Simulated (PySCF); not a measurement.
**NMR shielding calculation, with input and output: C3H11AsSi**

- system: C3H11AsSi, SMILES CC(C)[AsH][SiH3]
- method: GIAO PBE0/pcSseg-1 NMR shielding, non-relativistic, gas phase (PySCF 2.14.0)

The geometry comes from this level: GFN2-xTB, MD frame at 425 fs, 300 K. It belongs to a series of runs on one base structure; here: MD frame at 425 fs, 300 K. Figures and captions count atoms from 1; the log counts them from 0 in places.

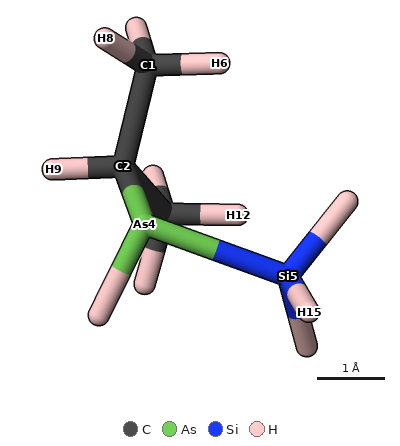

The structure as given in the input (stick view, seen at a tilt; atoms are numbered from 1 in the order of the input). Bond lengths as drawn: As–C 2.08 Å, As–H 1.55 Å, As–Si 2.29 Å, C–C 1.53 to 1.57 Å, C–H 1.05 to 1.12 Å and H–Si 1.42 to 1.51 Å.

### Results in brief

```csv
quantity,value
outcome,converged
total energy,−2645.482217 hartree
HOMO,−6.81 eV
LUMO,0.10 eV
dipole moment,1.34 D
"isotropic shielding, C",154.9 to 163.8 ppm
"isotropic shielding, As",1646.3 ppm
"isotropic shielding, Si",446.1 ppm
"isotropic shielding, H",27.1 to 31.3 ppm
hardware,"1 CPU thread, shared host"
wall time,64 s
peak memory,0.83 GiB
```

### Remarks

Spin–orbit coupling is left out, which matters for the heavy atoms.

### Input
```
{"job": {"kind": "nmr", "xc": "PBE0", "basis": "pcSseg-1", "pop": false}, "charge": 0, "multiplicity": 1}
C     -2.516700     0.575400     1.221400
C     -1.623000    -0.553700     0.608200
C     -1.195400    -0.349500    -0.841700
As    -0.108300    -0.882500     1.993600
Si     1.596200     0.483600     1.302700
H     -1.873700     1.468000     1.308600
H     -3.364600     0.798100     0.611600
H     -2.857400     0.213300     2.221200
H     -2.148400    -1.452300     0.757400
H     -0.627300    -1.165600    -1.326400
H     -2.042500    -0.128300    -1.421700
H     -0.568100     0.544000    -0.929400
H      0.466700    -2.179600     1.372400
H      1.112100     1.856500     1.277900
H      2.646400     0.369100     2.258500
H      2.157000     0.207800    -0.069600
```

The first line tells a small driver script what to run in PySCF; the rest is the geometry in Å.

Launch command:
```bash
OMP_NUM_THREADS=1 python <driver script> task.json out
```

### Log
```
coarse grid: 56480 points
cycle   1  E = -2645.4421520778  dE = -7.692e-01  |g| = 7.267e-01  |ddm| = 3.480e+00
cycle   2  E = -2645.4363295762  dE =  5.823e-03  |g| = 5.752e-01  |ddm| = 6.485e-01
cycle   3  E = -2645.4770702095  dE = -4.074e-02  |g| = 1.411e-01  |ddm| = 4.924e-01
cycle   4  E = -2645.4816537172  dE = -4.584e-03  |g| = 4.566e-02  |ddm| = 1.801e-01
cycle   5  E = -2645.4821959569  dE = -5.422e-04  |g| = 7.207e-03  |ddm| = 4.162e-02
cycle   6  E = -2645.4822089624  dE = -1.301e-05  |g| = 1.172e-03  |ddm| = 8.830e-03
cycle   7  E = -2645.4822093868  dE = -4.244e-07  |g| = 3.300e-04  |ddm| = 2.323e-03
final grid: 117720 points
cycle   8  E = -2645.4822165174  dE = -8.682e-08  |g| = 3.758e-04  |ddm| = 2.361e-03
cycle   9  E = -2645.4822165000  dE =  1.740e-08  |g| = 4.638e-04  |ddm| = 1.016e-03
cycle  10  E = -2645.4822165582  dE = -5.823e-08  |g| = 5.766e-05  |ddm| = 5.232e-04
cycle  11  E = -2645.4822165591  dE = -8.481e-10  |g| = 1.091e-05  |ddm| = 6.022e-05
```

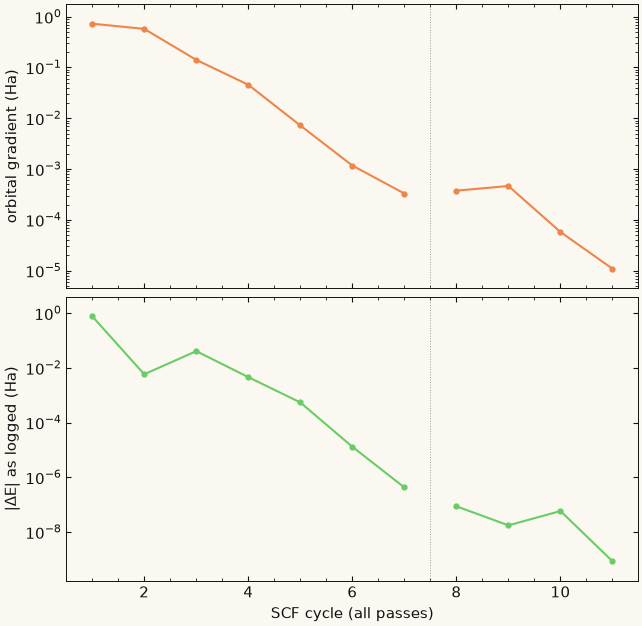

Convergence of the self-consistent field: orbital gradient and size of the energy change against the SCF cycle. The dotted line marks the change from a coarse to the final integration grid. The first 7 cycles use a coarse grid, the final grid takes over at cycle 8, and the field converges after 11 cycles in all.

```
converged SCF energy = -2645.4822165591

GIAO shielding tensors (ppm)
atom      isotropic    diamagn.    paramagn.     s11        s22        s33       span
  0 C      160.203     248.597     -88.393    139.177    160.368    181.064     41.887
  1 C      154.947     244.742     -89.795    132.857    161.575    170.409     37.552
  2 C      163.788     248.085     -84.297    146.080    157.637    187.647     41.568
  3 As    1646.278    2877.762   -1231.484   1405.167   1513.725   2019.943    614.776
  4 Si     446.074     880.410    -434.336    416.924    448.382    472.917     55.994
  5 H       30.064      29.936       0.128     25.074     30.152     34.966      9.892
  6 H       30.901      29.564       1.338     26.452     27.849     38.403     11.951
  7 H       29.363      28.767       0.597     24.132     28.171     35.788     11.656
  8 H       30.140      32.508      -2.368     26.116     28.481     35.822      9.706
  9 H       29.783      30.813      -1.030     25.220     27.519     36.610     11.390
 10 H       31.283      31.514      -0.231     25.931     28.477     39.441     13.511
 11 H       30.353      32.389      -2.037     25.850     30.422     34.786      8.936
 12 H       28.055      29.940      -1.885     21.528     23.940     38.698     17.170
 13 H       27.981      29.527      -1.546     24.107     26.344     33.493      9.386
 14 H       28.367      29.534      -1.167     24.125     25.766     35.211     11.086
 15 H       27.111      29.032      -1.921     23.106     25.124     33.103      9.997
```

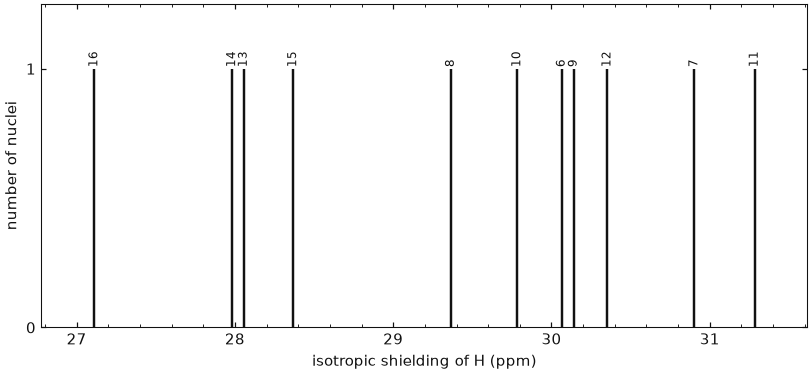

Isotropic shieldings of the hydrogen nuclei in this fixed geometry, labelled by atom number; shielding grows to the right, so chemical shift grows to the left. The least shielded is H16 (27.1 ppm), the most shielded H11 (31.3 ppm).

Hardware used: one thread of Intel Xeon at 2.5 GHz. The machine was shared with other jobs.
